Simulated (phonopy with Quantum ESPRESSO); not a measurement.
# C: zone-centre modes as displacements

Two layers of C. The arrows show how the atoms move in three of the vibrations at the zone centre; half a period later all arrows turn round. Modes computed with LDA in Quantum ESPRESSO and phonopy from the forces in 1 × 1 × 1 supercells with displaced atoms (15 × 15 × 1 k-points for the unit cell).

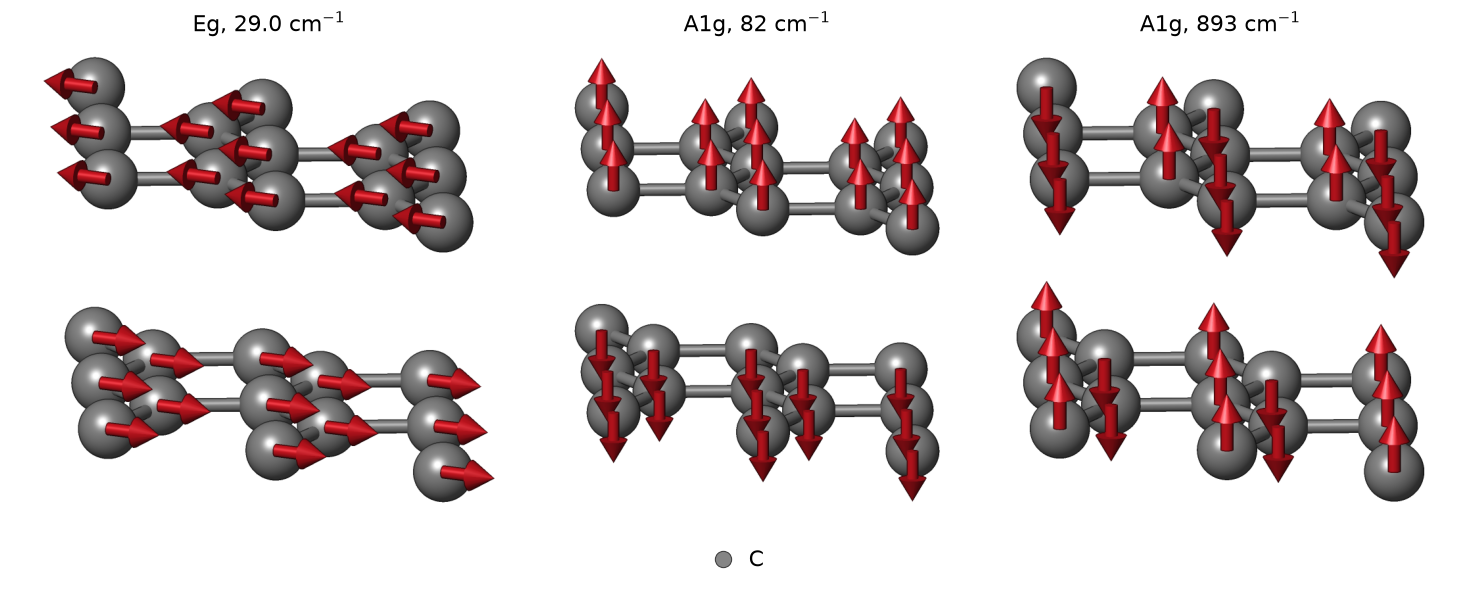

- The Eg mode at 29.0 cm⁻¹ is twofold, so the motion can also point elsewhere.
- The A1g mode at 82 cm⁻¹.
- The A1g mode at 893 cm⁻¹.

Measured cost: 50 s on 4 threads of Intel Xeon Platinum 8488C (Sapphire Rapids), shared host (Quantum ESPRESSO, forces on displaced supercells, LDA, C, 4 atoms, k-mesh 15×15×1, supercell 1×1×1).

[This study's Quantum ESPRESSO runs used version 7.5.]
